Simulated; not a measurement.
# CF/CF (chair bilayer): band gap by G0W0 on PBEsol, part 2 of 2

How far does one-shot GW move the PBEsol gap of CF/CF (chair bilayer)?

PBEsol, then G0W0 on it, plane waves, PAW. Known limits of the many-body steps: finite bands, screening cutoff and k mesh; no spin-orbit coupling in G0W0; screening cutoff under 40 eV in some runs.

So far. Step 2 (Relaxing the structure): The program's warnings for this run: xc potential rough in thin density.

### 3. Bands along the symmetry lines

Levels along a band path and on the mesh show where this functional puts the band edges.

This step: DFT, PBEsol, plane waves, PAW; PAW set soft_1.

The cell differs from the one that the last finished run ended in (c 45.600 → 41.400 Å).

Contents of input.yaml:

```yaml
crystal:
  lattice:
    - [2.5775026077, 0.0, 0.0]
    - [-1.2887513039, 2.2321827366, 0.0]
    - [0.0, 0.0, 41.4]
  atoms:
    - { symbol: C, position: [0.3333333333, 0.6666666667, 0.4351202145] }
    - { symbol: C, position: [0.6666666667, 0.3333333333, 0.4232060469] }
    - { symbol: F, position: [0.3333333333, 0.6666666667, 0.4680480167] }
    - { symbol: F, position: [0.6666666667, 0.3333333333, 0.3902709276] }
    - { symbol: C, position: [0.0, 0.0, 0.5767939235] }
    - { symbol: C, position: [0.6666666667, 0.3333333333, 0.5648797489] }
    - { symbol: F, position: [0.0, 0.0, 0.6097290724] }
    - { symbol: F, position: [0.6666666667, 0.3333333333, 0.5319521638] }
  periodic: [true, true, false]
kpoints:
  mp_grid: { grid: [9, 9, 1] }
  band_path:
    path:
      - [0, 0, 0]
      - [0.5, 0, 0]
      - [0.3333333333333, 0.3333333333333, 0]
      - [0, 0, 0]
    npoints: 10
hamiltonian:
  xc: pbesol
  pseudopotentials: { kind: paw, paw: { folder: soft_1 }, xc_functional: pbe }
scf:
  occupations: { method: fermi_dirac, width: 0.02 }
  n_extra_bands: 6
output:
  eigenvalues: true
  forces: true
  stress: true
  write_density: true
  write_potential: true
  elf: true
  volumetric_format: npy
```

On the command line:

```bash
$ dft run input.yaml --threads 4 --pin off --max-ram 17510MiB --backend cpu --events-out ev --progress --plain --runs-dir out
```

Numbers of over 12 decimals in the logs are rounded to 6 here.

Output:

```text
[...]
Crystal: 8 atoms, lattice volume = 238.193 Å³
Basis set: ecut = 420 eV, 4765 PW (Γ), exchange–correlation on 36×36×576 points (8 copies of the dense FFT grid, shifted against one another)
Bands: 28, of which v1, the nominal top of the filled ones, is band 22 counted from 1 (21 counted from 0)
Symmetry: 6 space group operations
[...]
k-points: 12 of 81 (time reversal used)
[...]
SCF iter   1: F=—  HF=-4186.014854 eV  |F-HF|=—  |Δ(HF+E_count)|=         —  Δρ=6.62e-2  dr2=4.53e0  ethr=3.10e-3  ⟨swp⟩=11.9  Hψ=2482  notcnv=0
[...]
SCF iter   9: F=-4184.552911 eV  HF=-4184.552911 eV  |F-HF|=1.19e-8  |Δ(HF+E_count)|=   3.69e-8  Δρ=3.34e-6  dr2=1.89e-8  ethr=2.27e-10  ⟨swp⟩=26.8  Hψ=3918  notcnv=0
SCF 1 converged in 9 iterations: F = -4184.552911 eV  dr2 = 1.89e-8
[...]
NSCF: frozen V_eff on 31 k-points
[...]
SCF converged after 9 iterations
Free energy (F): -4184.552911 eV
[...]
Internal energy: -4184.552911 eV  (E = F + TS)
E sigma→0 (E₀):  -4184.552911 eV
Fermi energy:    -6.080548 eV
[...]
--- Forces (eV/Å), atoms counted from 1 ---
  atom   1  C     -0.00000000    -0.00000000    -0.00945281
  atom   2  C      0.00000000     0.00000000    -0.01068524
  atom   3  F      0.00000000     0.00000000    -0.00383768
  atom   4  F     -0.00000000    -0.00000000    -0.01148486
  atom   5  C      0.00000000     0.00000000     0.01059542
  atom   6  C     -0.00000000    -0.00000000     0.00967471
  atom   7  F      0.00000000    -0.00000000     0.01140578
  atom   8  F      0.00000000     0.00000000     0.00380787
  max |Σ_I F_I| component: 2.32e-5 eV/Å
--- 2D stress c σ (N/m, compression-positive) ---
        1.091157      -0.000000       0.000000
       -0.000000       1.091157       0.000000
        0.000000       0.000000       0.000000
  P = ½ c Tr σ = 1.0912 N/m
--- Band table (eV; the first three rows and the last of 12) ---
  k-point 0: bands = [... 18 lower, -7.5772, -7.5772, -7.5695, -7.5695, -4.6158, -4.3304, -0.1573, -0.1476, ... 2 higher]
  k-point 1: bands = [... 18 lower, -8.3585, -8.3509, -7.8683, -7.8575, -3.9999, -3.7224, -0.0805 (-0.0807°), -0.0510 (-0.0514°), ... 2 higher]
  k-point 2: bands = [... 18 lower, -9.7981, -9.7661, -8.4017, -8.3840, -3.0751, -2.8991, 0.1567 (0.1567°), 0.2926 (0.2926°), ... 2 higher]
  k-point 11: bands = [... 18 lower, -11.3861, -11.3441, -10.7233, -10.7220, 1.3838, 1.4110, 1.4153, 1.4447, ... 2 higher]
  ° read free of the cell's end (the report's vacuum.weakly_bound_levels)
```

Wall time 4.6 s (4 threads of Arm Neoverse V2, shared host); peak memory 0.54 GiB; 17 s of CPU time.

This step gave:

```yaml
filled_bands: 22
gap: 2.954 eV
valence_top_at: Γ
conduction_bottom_at: Γ
least_direct_gap: 2.954 eV
cell_height: 41.4 Å
thickness_between_outer_atoms: 9.086 Å
ionisation_potential_top_face: 7.569 eV
electron_affinity_top_face: 4.615 eV
```

Over mesh and path the gap is 2.954 eV, direct, at k = Γ. The program's warnings for this run: xc potential rough in thin density.

The electronic bands at the labelled points (eV, zero at the top of the highest nominally filled band):

| point | band 19 | band 20 | band 21 | band 22 | band 23 | band 24 | band 25 | band 26 |
| --- | --- | --- | --- | --- | --- | --- | --- | --- |
| Γ | -0.01 | -0.01 | 0.00 | 0.00 | 2.95 | 3.24 | 7.41 | 7.42 |
| M | -3.73 | -3.70 | -1.51 | -1.48 | 5.33 | 5.35 | 8.82 | 8.88 |
| K | -3.82 | -3.77 | -3.15 | -3.15 | 8.95 | 8.98 | 8.98 | 9.01 |
| Γ | -0.01 | -0.01 | 0.00 | 0.00 | 2.95 | 3.24 | 7.41 | 7.42 |

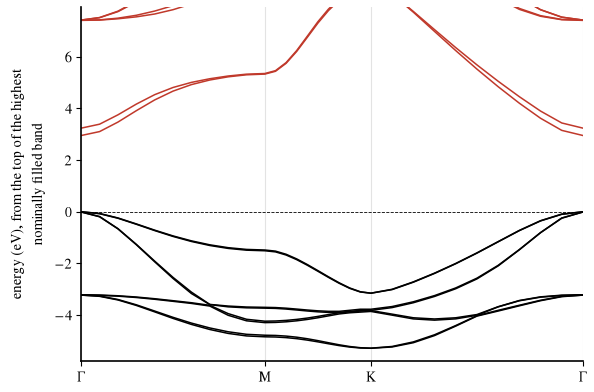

Electronic bands along the path; lines of filled and empty bands in two colours.

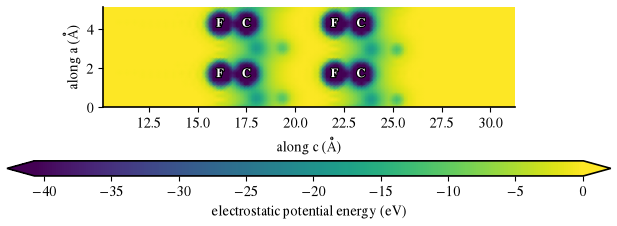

Electrostatic potential energy in the ca plane at fractional y = 0.333, with atoms of C and F within 0.2 Å of it. With pseudopotentials it is smooth inside the atoms' cores, unlike the true potential. The far vacuum is left out of the map.

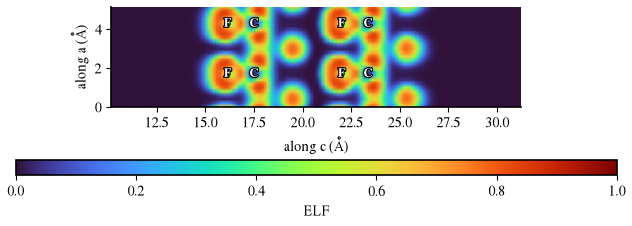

ELF in the ca plane at fractional y = 0.333, with atoms of C and F within 0.2 Å of it. It is the smooth field of the valence electrons, not physical close to the nuclei. The far vacuum is left out of the map.

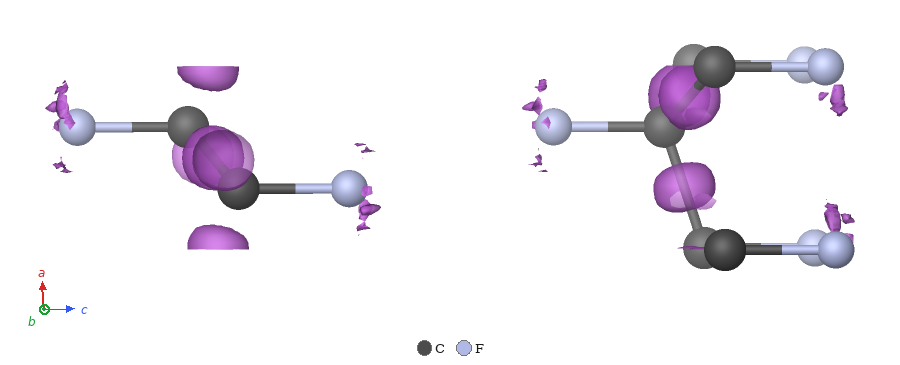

Surface of ELF = 0.85.

### 4. G0W0 on the 6×6×1 mesh

G0W0 replaces the xc potential by a self-energy built once from the orbitals of the start. Levels are corrected in the window of bands that the input names, at points of the mesh.

This step: G0W0 on PBEsol, plane waves, PAW; PAW set soft_1.

input.yaml, the sections that differ from step 3:

```yaml
kpoints:
  mp_grid: { grid: [6, 6, 1] }
scf:
  occupations: { method: fixed }
  convergence: { dr2_threshold: 1.0e-10 }
gw:
  n_empty_bands: 220
  ecut_chi: 55.0
  qp_bands: [v2, c2]
  qp_kpoints: band_edges
  screening: { model: contour_deformation }
# crystal, hamiltonian: as in step 3
# output: removed
```

Output:

```text
[...]
Crystal: 8 atoms, lattice volume = 238.193 Å³
Basis set: ecut = 420 eV, 4765 PW (Γ)
Bands: 30, of which v1, the nominal top of the filled ones, is band 22 counted from 1 (21 counted from 0)
Symmetry: 6 space group operations
[...]
k-points: 7 of 36 (time reversal used)
[...]
SCF iter   1: F=—  HF=-4186.006188 eV  |F-HF|=—  |Δ(HF+E_count)|=         —  Δρ=6.63e-2  dr2=4.54e0  ethr=3.10e-3  ⟨swp⟩=6.3  Hψ=1149  notcnv=0  defer=40
[...]
SCF iter  11: F=-4184.542923 eV  HF=-4184.542923 eV  |F-HF|=1.18e-11  |Δ(HF+E_count)|=  4.64e-11  Δρ=2.16e-7  dr2=7.30e-11  ethr=1.00e-12  ⟨swp⟩=20.0  Hψ=1378  notcnv=0
SCF 1 converged in 11 iterations: F = -4184.542923 eV  dr2 = 7.30e-11
[...]
G₀W₀ screening: q 1/7
[... further progress lines ...]
SCF converged after 11 iterations
Free energy (F): -4184.542923 eV
[...]
Internal energy: -4184.542923 eV  (E = F + TS)
E sigma→0 (E₀):  -4184.542923 eV
Fermi energy:    -7.568251 eV
[...]
--- Band table (eV; the first three rows and the last of 7) ---
  k-point 0: bands = [... 18 lower, -7.5759, -7.5759, -7.5683, -7.5683, -4.6154, -4.3300, -0.1938, -0.1849, ... 4 higher]
  k-point 1: bands = [... 18 lower, -9.0618, -9.0463, -8.1340, -8.1200, -3.5091, -3.2691, 0.0119 (0.0119°), 0.0893 (0.0893°), ... 4 higher]
  k-point 2: bands = [... 18 lower, -11.0713, -11.0103, -8.8267, -8.8020, -2.5181, -2.4592, 0.6434, 0.7877, ... 4 higher]
  k-point 6: bands = [... 18 lower, -11.3861, -11.3440, -10.7230, -10.7218, 1.3849, 1.4121, 1.4163, 1.4458, ... 4 higher]
  ° read free of the cell's end (the report's vacuum.weakly_bound_levels)
  °? not known for the slab's own: over its row's bound_up_to_ev there, or no deeper under its free states than its continued_xc_part_ev in size
--- G₀W₀: contour deformation, 6 samples at zero and on the imaginary axis and 2 off it, 36 q-points, 220 empty bands' worth ---
  eigenvalues of the whole cell's RPA ε∞ on this k-mesh (on a slab, of 1 + 4πα/V) = 1.1629, 1.6220, 1.6220; static W/v taken at q = 0 is 0.692204
  gw.qp_kpoints: band_edges: 4 of 7 stored k-points solved, in 1 pass; an edge of the gap read off the rows below is read off those points alone
    valence top: of the k-points left out ik 4 came nearest to being solved in a further pass, in band 22 (counted from 1, as in the quasiparticle table): it holds the edge there only if its correction is more favourable than any solved in that band by at least 1.594 eV; those differ by 0.648 eV
    conduction bottom: of the k-points left out ik 4 came nearest to being solved in a further pass, in band 23 (counted from 1, as in the quasiparticle table): it holds the edge there only if its correction is more favourable than any solved in that band by at least 2.572 eV; those differ by 0.148 eV
    ik  band        ε_KS         Σx   Σc(E_QP)       V_xc       Z   E_QP_lin       E_QP  E_QP is
     0    21     -7.5683   -25.6118     3.3426   -21.0445  0.8321    -8.8061    -8.7930  root
     0    22     -7.5683   -25.6118     3.3426   -21.0445  0.8321    -8.8061    -8.7930  root
     0    23     -4.6154   -11.0779    -3.5868   -16.7523  0.8513    -2.4851    -2.5278  root
     0    24     -4.3300   -11.5534    -3.6249   -17.3762  0.8480    -2.0798    -2.1321  root
     1    21     -8.1340   -26.8738     3.7699   -21.6362  0.8276    -9.6227    -9.6016  root
     1    22     -8.1200   -26.9258     3.7764   -21.6814  0.8276    -9.6091    -9.5881  root
     1    23     -3.5091   -11.4793    -3.7061   -17.4044  0.8464    -1.2350    -1.2900  root
     1    24     -3.2691   -11.7838    -3.7619   -17.8587  0.8436    -0.8897    -0.9561  root
     2    21     -8.8267   -28.5007     4.3503   -22.3758  0.8216   -10.6371   -10.6013  root
     2    22     -8.8020   -28.5760     4.3580   -22.4442  0.8217   -10.6113   -10.5757  root
     2    23     -2.5181   -10.3792    -3.9597   -16.5742  0.8435    -0.2242    -0.2828  root
     2    24     -2.4592   -10.3763    -3.9749   -16.6004  0.8430    -0.1496    -0.2100  root
     3    21     -9.0785   -28.9931     4.5438   -22.5745  0.8196   -10.9952   -10.9533  root
     3    22     -9.0494   -29.0755     4.5514   -22.6514  0.8196   -10.9638   -10.9222  root
     3    23     -2.2367    -8.8776    -4.1039   -15.1060  0.8456    -0.0619    -0.1122  root
     3    24     -2.2142    -8.8934    -4.1051   -15.1234  0.8454    -0.0387    -0.0893  root
```

Run time: 43 s. Hardware: 4 threads; peak memory 1.7 GiB.

Numbers from this step:

| Quantity | Value |
| --- | --- |
| bands summed | 242 |
| plane waves in the screening matrix | 249 |
| q-points in the mesh | 36 |
| G0W0 gap over the corrected points | 6.265 eV |
| k of the valence top | 0, 0, 0 |
| k of the conduction bottom | 0, 0, 0 |
| starting gap on the mesh | 2.953 eV |
| Z at the valence top | 0.8321 |
| Z at the conduction bottom | 0.8513 |
| least direct G0W0 gap over the corrected points | 6.265 eV |

Over 4 of 7 irreducible mesh points the G0W0 gap is 6.265 eV, direct, at k = Γ. The PBEsol gap of this run on the mesh is 2.953 eV. The two states that bound the G0W0 gap lie that far apart at the start, so the correction of the gap is 6.265 − 2.953 = +3.312 eV. The start of this run differs from the step before in mesh (9×9×1 and 6×6×1).

Labels follow the order of the start: v1 is the top filled band, c1 the lowest empty one; levels that stay degenerate share a row, the window can cut a multiplet, doubted levels are not marked in this list, bands outside the window were not corrected, and the list may be a part of the corrected levels. Levels before and after the correction, in eV, zero at the valence-band top of each column:

|  | conduction bottom | valence top |
| --- | --- | --- |
| Kohn-Sham | 2.95 | 0.00 |
| G0W0 | 6.27 | 0.00 |

|  | level | occupation | energy (eV) |
| --- | --- | --- | --- |
| Kohn-Sham | Γ v2-v1 | 2 | 0.000 |
| Kohn-Sham | Γ c1 | 0 | 2.953 |
| Kohn-Sham | Γ c2 | 0 | 3.238 |
| G0W0 | Γ v2-v1 | 2 | 0.000 |
| G0W0 | Γ c1 | 0 | 6.265 |
| G0W0 | Γ c2 | 0 | 6.661 |

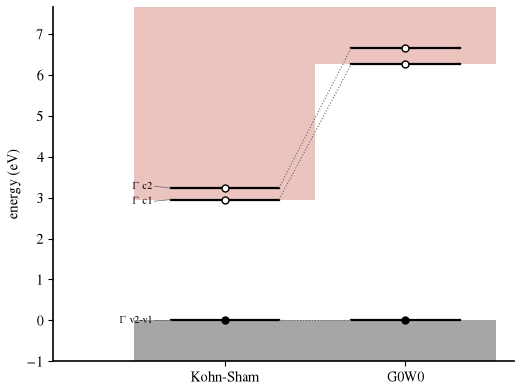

Levels before and after the correction. Shaded: valence and conduction bands. Filled marks are occupied levels, open marks empty ones.

The parts of the quasiparticle energy for the two states that bound the G0W0 gap, in eV on the run's own scale (QP = start + Σx + Σc − Vxc, with Σc at the quasiparticle energy):

| edge | k | band | start | Σx | Σc | Vxc | Z | QP |
| --- | --- | --- | --- | --- | --- | --- | --- | --- |
| valence top | Γ | 21 | −7.568 | −25.612 | 3.343 | −21.044 | 0.832 | −8.793 |
| conduction bottom | Γ | 23 | −4.615 | −11.078 | −3.587 | −16.752 | 0.851 | −2.528 |

### 5. Side by side

Each gap is the least one over the points named; times are wall times on shared hosts, not benchmarks. A G0W0 time includes the run's own self-consistent start. Rows marked * are further runs, not shown as steps, whose inputs differ from the G0W0 step on the same start in the columns given; solver thresholds can differ too.

| level | mesh | files, cutoff | bands summed, screening | points | gap (eV) | valence top | conduction bottom | least direct gap (eV) | time |
| --- | --- | --- | --- | --- | --- | --- | --- | --- | --- |
| PBEsol | 9×9×1 | soft_1 PAW, 420 eV | - | mesh and path | 2.954 | Γ | Γ | 2.954 | 4.6 s |
| G0W0@PBEsol* | 6×6×1 | soft_1 PAW, 420 eV | 110, 30 eV | 4 of 7 irreducible mesh points | 6.637 | Γ | Γ | 6.637 | 14 s |
| G0W0@PBEsol | 6×6×1 | soft_1 PAW, 420 eV | 242, 55 eV | 4 of 7 irreducible mesh points | 6.265 | Γ | Γ | 6.265 | 43 s |

### 6. Summary of results

| Item | Value |
| --- | --- |
| PBEsol gap over mesh and path | 2.954 eV, direct, at k = Γ |
| G0W0@PBEsol gap over 4 of 7 irreducible mesh points | 6.265 eV, direct, at k = Γ |
| GW settings | 6×6×1 mesh, 220 empty bands, screening to 55 eV, PAW set soft_1 files |
| known limits | finite bands, screening cutoff and k mesh; no spin-orbit coupling in G0W0; screening cutoff under 40 eV in some runs |

**Reading.** Over 4 of 7 irreducible mesh points the G0W0 gap is 6.265 eV, direct, at k = Γ. The PBEsol gap of this run on the mesh is 2.953 eV. The two states that bound the G0W0 gap lie that far apart at the start, so the correction of the gap is 6.265 − 2.953 = +3.312 eV. The valence state moves by −8.793 − (−7.568) = −1.225 eV and the conduction state by −2.528 − (−4.615) = +2.087 eV, on the run's own scale; with 110 bands the edge states move by −1.342 and +2.343 eV, so the split between the edges depends on the bands and cutoff. Both edges that PBEsol shows over mesh and path lie at k points where levels were corrected. Levels at other points were not corrected, so a lower G0W0 gap elsewhere in the zone is not ruled out. From 110 bands and 30 eV to 242 bands and 55 eV the gap moves by 6.265 − 6.637 = −0.372 eV; bands and screening cutoff rise together, so their parts are not told apart. Two runs can't test a law of convergence, so the limit is not known. The G0W0 runs are scalar-relativistic. No pair of G0W0 runs that differ in the mesh alone is shown (6×6×1 is a supercell whose nearest images lie 15 Å apart), so the error from the mesh is not known here. G0W0 is shown with one set of atomic data (soft_1 PAW), so the error from the files is not known here. A screening cutoff under 40 eV is crude: G0W0@PBEsol with 110 bands at 30 eV.

[Paths, hosts, dates, memory and timing lines, banners, echoed tables and standing remarks are left out of the program output.]

[Logs are printed without paths, hosts, clocks, repeated set-up lines and the standing remarks that a program may print on its own settings, such as how far it seeks lower states.]

[Runs of the session that timed out or met a known fault of the program may be left out.]

[Cells called generated may have been cut or substituted from an entry of the Crystallography Open Database or the Materials Project.]

[Hosts, paths, dates, database ids (printed as entryN), source tags and the programs' standing remarks are cut or masked in the printed files.]
